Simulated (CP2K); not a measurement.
# CH3AlClN (SMILES [Cl][Al]1[CH2][NH]1): a chain of runs

Wanted: a geometry optimisation (AM1), then the harmonic vibrations, then a saddle-point search of CH3AlClN. 

The results are computed with CP2K 2026.2.

## (1) The structure to begin with

CH3AlClN has 7 atoms, charge 0, and is taken as a singlet. As SMILES, `[Cl][Al]1[CH2][NH]1`. All atoms were displaced at random from a relaxed shape. The run starts from this shape.

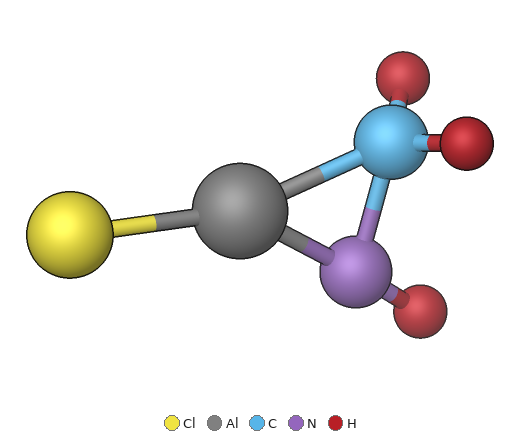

The structure, seen from a chosen angle (chlorine yellow, aluminium grey, carbon blue, nitrogen purple, hydrogen red).

## (2) A structure relaxation at AM1 (run 1)

molecule.inp

```
&FORCE_EVAL
  METHOD QS
  &DFT
    &QS
      METHOD AM1
      EPS_DEFAULT 1.0E-10
      &SE
        &COULOMB
          CUTOFF [angstrom] 50
          RC_RANGE [angstrom] 0
        &END
        &EXCHANGE
          CUTOFF [angstrom] 50
          RC_RANGE [angstrom] 0
        &END
      &END
    &END
    &POISSON
      PERIODIC NONE
      POISSON_SOLVER ANALYTIC
    &END
    &SCF
      SCF_GUESS ATOMIC
      EPS_SCF 1.0E-07
      MAX_SCF 150
      ADDED_MOS 2
      &DIAGONALIZATION
        ALGORITHM STANDARD
      &END
      &MIXING
        METHOD DIRECT_P_MIXING
        ALPHA 0.4
      &END
    &END
    &PRINT
      &MOMENTS
        PERIODIC F
        REFERENCE COM
        MAX_MOMENT 1
      &END
      &MULLIKEN OFF
      &END
      &HIRSHFELD OFF
      &END
    &END
  &END
  &SUBSYS
    &CELL
      ABC 18.9 20.3 18.4
      PERIODIC NONE
    &END
    &COORD
      Cl    -1.501857    -2.748770     0.678958
      Al    -0.521581    -1.013891     0.270218
      C      0.312731     0.695199     0.423495
      N      0.104343     0.012290    -0.932797
      H      1.389706     0.734521     0.662547
      H     -0.192943     1.597918     0.612109
      H      0.374524     0.652533    -1.736508
    &END
    &TOPOLOGY
      &CENTER_COORDINATES
      &END
    &END
  &END
&END
&MOTION
  &GEO_OPT
    OPTIMIZER BFGS
    MAX_ITER 100
    MAX_FORCE 1.0E-04
    RMS_FORCE 6.7E-05
  &END
  &PRINT
    &TRAJECTORY
      &EACH
        GEO_OPT 1
      &END
    &END
    &FORCES ON
      &EACH
        GEO_OPT 1
      &END
    &END
    &RESTART OFF
    &END
    &RESTART_HISTORY OFF
    &END
  &END
&END
&GLOBAL
  PROJECT molecule
  RUN_TYPE GEO_OPT
  PRINT_LEVEL LOW
&END
```

Command:

```console
$ OMP_NUM_THREADS=1 cp2k.psmp molecule.inp > molecule.out
```

What it wrote:

```text
CP2K| version string:                                       CP2K version 2026.2
[...]
 GLOBAL| Method name                                                        CP2K
[...]
 GLOBAL| Run type                                                        GEO_OPT
[...]
                             - Atoms:                                          7
[...]
                             - Spherical basis functions:                     19
[...]
 Number of electrons:                                                         22
[...]
     1 P_Mix/Diag. 0.40E+00    0.0     0.81538048       -24.7432441676 -2.47E+01
[...]
  *** SCF run converged in    24 steps ***
[...]
 ENERGY| Total FORCE_EVAL ( QS ) energy [hartree]            -29.394081065697211
[...]
 OPT| Step number                                                              0
[...]
 OPT| Total energy [hartree]                                      -29.3940810657
[...]
 OPT| Step number                                                              9
[...]
 OPT| Total energy [hartree]                                      -29.4315479637
[...]
 OPT| Step number                                                             10
[...]
 OPT| Total energy [hartree]                                      -29.4315481422
[...]
 ***                    GEOMETRY OPTIMIZATION COMPLETED                      ***
[...]
     9 DIIS/Diag.  0.91E-07    0.0     0.00000007       -29.4315481422 -2.13E-14
  *** SCF run converged in     9 steps ***
  Core-core repulsion energy [eV]:                           1086.42177115916024
  Core Hamiltonian energy [eV]:                             -1294.08721764004417
  Two-electron integral energy [eV]:                        -1186.41541502078326
  Electronic energy [eV]:                                   -1887.29492515043580
  Total energy [eV]:                                         -800.87315399127544
  Atomic reference energy [eV]:                               799.82490537255137
  Heat of formation [kcal/mol]:                               -24.17318932704548
[...]
 SE_DIPOLE| Moment [Debye]         -0.20928721      -0.35208455       0.48441649
 SE_DIPOLE| Derivative [a.u.]       0.00000000       0.00000000       0.00000000
 ENERGY| Total FORCE_EVAL ( QS ) energy [hartree]            -29.431548142242441
[...]
```

Wall time 0.81 s (1 thread of Arm Neoverse N1, shared host); peak memory 0.14 GiB.

The path in brief:

```csv
step,energy from the first frame kept (eV),largest force (eV/Å)
1,0.0000,2.5010
2,-0.0721,4.2063
3,-0.2882,0.5515
4,-0.2973,0.1740
5,-0.2986,0.0752
6,-0.2993,0.0418
7,-0.2999,0.0565
8,-0.3001,0.0388
9,-0.3001,0.0105
10,-0.3002,0.0034
11,-0.3002,0.0034
```

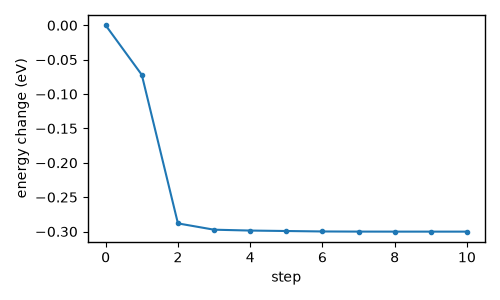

Energy along the run.

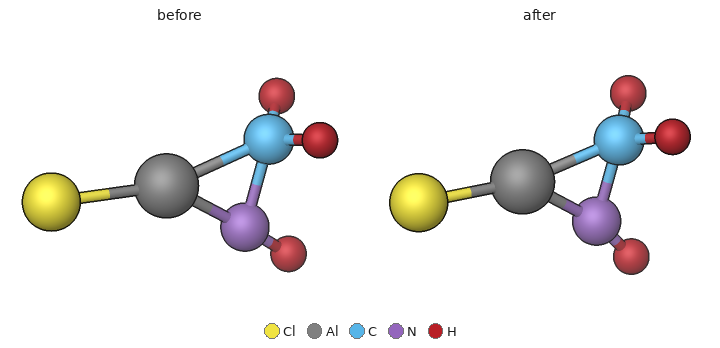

Before and after, at one scale.

After the run. Bond lengths: Cl1–Al2 1.847 Å, Al2–C3 1.771 Å, Al2–N4 1.630 Å, C3–N4 1.442 Å, C3–H5 1.116 Å, C3–H6 1.116 Å, N4–H7 0.975 Å. Some angles: Cl1–Al2–C3 166.9°, Cl1–Al2–N4 143.2°, C3–Al2–N4 50.0°, Al2–C3–N4 59.9°, Al2–N4–C3 70.1°, Al2–C3–H5 124.0°, Al2–C3–H6 123.9°, N4–C3–H5 115.8°, N4–C3–H6 115.8°, Al2–N4–H7 165.1°.

## (3) Vibrational wavenumbers at AM1 (run 2)

qs.inp

```
&GLOBAL
 PROJECT qs
 RUN_TYPE VIBRATIONAL_ANALYSIS
 PRINT_LEVEL LOW
&END
&FORCE_EVAL
 METHOD QUICKSTEP
 &DFT
  CHARGE 0
  MULTIPLICITY 1
  &QS
   METHOD AM1
   EPS_DEFAULT 1.0E-10
   &SE
    &COULOMB
     CUTOFF [angstrom] 50
     RC_RANGE [angstrom] 0
    &END
    &EXCHANGE
     CUTOFF [angstrom] 50
     RC_RANGE [angstrom] 0
    &END
   &END
  &END
  ! cluster boundary conditions
  &POISSON
   PERIODIC NONE
   POISSON_SOLVER ANALYTIC
  &END
  &SCF
   SCF_GUESS ATOMIC
   EPS_SCF 1.0E-08
   MAX_SCF 150
   ADDED_MOS 2
   &DIAGONALIZATION
    ALGORITHM STANDARD
   &END
   &MIXING
    METHOD DIRECT_P_MIXING
    ALPHA 0.4
   &END
  &END
  &PRINT
   &MOMENTS
    PERIODIC F
    REFERENCE COM
    MAX_MOMENT 1
   &END
   &MULLIKEN OFF
   &END
   &HIRSHFELD OFF
   &END
  &END
 &END
 &SUBSYS
  ! vacuum box
  &CELL
   ABC [angstrom] 18.8 20.1 18.4
   PERIODIC NONE
  &END
  &COORD
   Cl     8.127899     8.171699    10.284925
   Al     8.993083     9.779578    10.008248
   C      9.817937    11.340840    10.147227
   N      9.563148    10.771878     8.847041
   H     10.892346    11.456445    10.424647
   H      9.297582    12.302977    10.366980
   H      9.815573    11.184380     8.000355
  &END
  &TOPOLOGY
   &CENTER_COORDINATES
   &END
  &END
 &END
&END
&VIBRATIONAL_ANALYSIS
 DX 0.01
 INTENSITIES T
 NPROC_REP 1
 ! extra output
 &PRINT
  &PROGRAM_RUN_INFO ON
  &END
 &END
&END
```

Command:

```console
$ OMP_NUM_THREADS=1 cp2k.psmp -i qs.inp > qs.out 2>&1
```

What it wrote:

```text
CP2K| version string:                                       CP2K version 2026.2
[...]
 GLOBAL| Method name                                                        CP2K
[...]
 GLOBAL| Run type                                           VIBRATIONAL_ANALYSIS
[...]
                             - Atoms:                                          7
[...]
                             - Spherical basis functions:                     19
[...]
  Dipole moment [Debye]
    X=    0.00319763 Y=    0.00680974 Z=   -0.01252832     Total=     0.01461357
 VIB|
[...]
 VIB|Frequency (cm^-1)  1.6526946358E+02    1.6632961692E+02    5.3837750345E+02
 VIB|IR int (KM/Mole)   6.5068784615E+00    6.1895809551E+00    9.2933477781E+00
[...]
 VIB|Frequency (cm^-1)  1.2845925818E+03    1.3889560961E+03    1.4827101994E+03
 VIB|IR int (KM/Mole)   1.8556431981E+01    1.5245529924E+01    1.2385167290E+01
[...]
 VIB|Frequency (cm^-1)  3.0253121442E+03    3.0988965440E+03    3.6122122956E+03
 VIB|IR int (KM/Mole)   1.0808436182E-01    1.2681247355E+00    8.1966145490E+01
[...]
```

Run time: 2.5 s. Hardware: 1 thread of Arm Neoverse N1, shared host; peak memory 0.14 GiB.

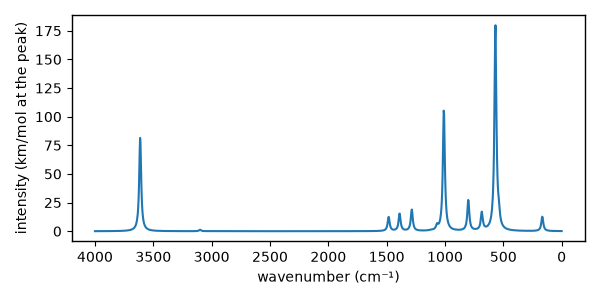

Harmonic infrared spectrum, unscaled, lines broadened by 10 cm⁻¹.

## (4) A saddle-point search at AM1 (run 3)

run.inp

```
&GLOBAL
   PROJECT run
   RUN_TYPE GEO_OPT
   PRINT_LEVEL LOW
&END GLOBAL
&MOTION
   &GEO_OPT
      TYPE TRANSITION_STATE
      OPTIMIZER CG
      MAX_ITER 60
      MAX_FORCE 6.0E-4
      RMS_FORCE 4.0E-4
      &CG
         &LINE_SEARCH
            TYPE 2PNT
            &2PNT
               MAX_ALLOWED_STEP 0.15
               LINMIN_GRAD_ONLY T
            &END 2PNT
         &END LINE_SEARCH
      &END CG
      &TRANSITION_STATE
         METHOD DIMER
         &DIMER
            DR [angstrom] 0.01
            INTERPOLATE_GRADIENT T
            ANGLE_TOLERANCE [deg] 5.0
            &ROT_OPT
               OPTIMIZER CG
               MAX_ITER 10
               &CG
                  &LINE_SEARCH
                     TYPE 2PNT
                     &2PNT
                        MAX_ALLOWED_STEP 0.15
                     &END 2PNT
                  &END LINE_SEARCH
               &END CG
            &END ROT_OPT
            &DIMER_VECTOR
                 0.00754  -0.00281  -0.19066
                 0.02504   0.08293   0.37394
                 0.07386   0.11871  -0.20559
                -0.12921  -0.24506   0.00348
                 0.11356   0.16684  -0.37912
                 0.10959   0.17789  -0.38003
                -0.24320  -0.47488  -0.14305
            &END DIMER_VECTOR
         &END DIMER
      &END TRANSITION_STATE
   &END GEO_OPT
   &PRINT
      &TRAJECTORY
         &EACH
            GEO_OPT 1
         &END EACH
      &END TRAJECTORY
      &FORCES ON
         &EACH
            GEO_OPT 1
         &END EACH
      &END FORCES
      &RESTART OFF
      &END RESTART
      &RESTART_HISTORY OFF
      &END RESTART_HISTORY
   &END PRINT
&END MOTION
&FORCE_EVAL
   METHOD QS
   &DFT
      CHARGE 0
      MULTIPLICITY 1
      &QS
         METHOD AM1
         EPS_DEFAULT 1.0E-10
         &SE
            &COULOMB
               CUTOFF [angstrom] 50
               RC_RANGE [angstrom] 0
            &END COULOMB
            &EXCHANGE
               CUTOFF [angstrom] 50
               RC_RANGE [angstrom] 0
            &END EXCHANGE
         &END SE
      &END QS
      &POISSON
         PERIODIC NONE
         POISSON_SOLVER ANALYTIC
      &END POISSON
      # self-consistent field
      &SCF
         SCF_GUESS ATOMIC
         EPS_SCF 1.0E-08
         MAX_SCF 150
         ADDED_MOS 2
         &DIAGONALIZATION
            ALGORITHM STANDARD
         &END DIAGONALIZATION
         &MIXING
            METHOD DIRECT_P_MIXING
            ALPHA 0.4
         &END MIXING
      &END SCF
      &PRINT
         &MOMENTS
            PERIODIC F
            REFERENCE COM
            MAX_MOMENT 1
         &END MOMENTS
         &MULLIKEN OFF
         &END MULLIKEN
         &HIRSHFELD OFF
         &END HIRSHFELD
      &END PRINT
   &END DFT
   &SUBSYS
      # vacuum box
      &CELL
         ABC [angstrom] 18.9 20.3 18.6
         PERIODIC NONE
      &END CELL
      &COORD
         Cl     8.136943     8.168322    10.056129
         Al     9.023132     9.879099    10.456976
         C      9.906574    11.483290     9.900517
         N      9.408095    10.477804     8.851221
         H     11.028624    11.656653     9.969703
         H      9.429091    12.516443     9.910939
         H      9.523734    10.614520     7.828694
      &END COORD
      &TOPOLOGY
         &CENTER_COORDINATES
         &END CENTER_COORDINATES
      &END TOPOLOGY
   &END SUBSYS
&END FORCE_EVAL
```

Command:

```console
$ OMP_NUM_THREADS=1 cp2k.psmp run.inp > run.out
```

What it wrote:

```text
CP2K| version string:                                       CP2K version 2026.2
 CP2K| Input file name                                                   run.inp

[... 442 lines left out ...]
 SE_DIPOLE| Dipole type                                             non-periodic
[... 313 lines left out ...]
 SE_DIPOLE| Derivative [a.u.]       0.00000000       0.00000000       0.00000000
[... 345 lines left out ...]
 SE_DIPOLE| Moment [Debye]         -0.83117643      -1.61530216      -0.57576673
[... 382 lines left out ...]
 OPT| Convergence limit for maximum step size                       0.0030000000
[... 553 lines left out ...]
  Step     Update method      Time    Convergence         Total energy    Change
[... 507 lines left out ...]
 *  \___/     SCF run NOT converged. To continue the calculation regardless,   *
 *    |             please set the keyword IGNORE_CONVERGENCE_FAILURE.         *
[... 20 lines left out ...]
Program received signal SIGABRT: Process abort signal.

Backtrace for this error:
#0  0x4b1f66b9f957 in ???
#1  0x4b1f87454cac in __pthread_kill_implementation
#2  0x4b1f873fbfb7 in raise
#3  0x4b1f873e5d37 in abort
#4  0x4b1f67272d83 in ???
#5  0x4b1f67274297 in ???
#6  0x4b1f681499ab in ???
#7  0x4b1f68153c7b in ???
#8  0x4b1f67fc555b in ???
#9  0x4b1f66e54d13 in ???
#10  0x4b1f66c4a0cf in ???
#11  0x4b1f693fb857 in ???
#12  0x4b1f693fc1db in ???
#13  0x4b1f6871f327 in ???
#14  0x4b1f68706b03 in ???
#15  0x4b1f68709feb in ???
#16  0x4b1f686fe30f in ???
#17  0x4b1f6871ed83 in ???
#18  0x4b1f67526f57 in ???
#19  0x4b1f67529d0b in ???
#20  0x4b1f66c40db3 in ???
#21  0x4b1f66c3ef13 in ???
#22  0x4b1f873e6573 in __libc_start_call_main
#23  0x4b1f873e6657 in __libc_start_main_impl
#24  0x4b1f66c3f06f in ???
#25  0xffffffffffffffff in ???
```

Wall time 12 s (1 thread of Arm Neoverse N1, shared host); peak memory 0.14 GiB.

The iterations ended before the threshold was met.

## (5) Outcome

```
                               quantity                      value
    run 1, AM1: total energy at the end               -29.43155 Eh
              run 1, AM1: dipole moment                     0.63 D
          run 1, AM1: heat of formation             -24.2 kcal/mol
 run 2, AM1: lowest harmonic wavenumber                   165 cm⁻¹
run 2, AM1: highest harmonic wavenumber                  3612 cm⁻¹
          run 2, AM1: zero-point energy               119.7 kJ/mol
                             run 3, AM1  no result (not converged)
```

What this shows: The optimisation (run 1, AM1) took 10 steps. All 15 modes are real, so the shape is a minimum at this level. 1 of the 3 runs gave no usable result.
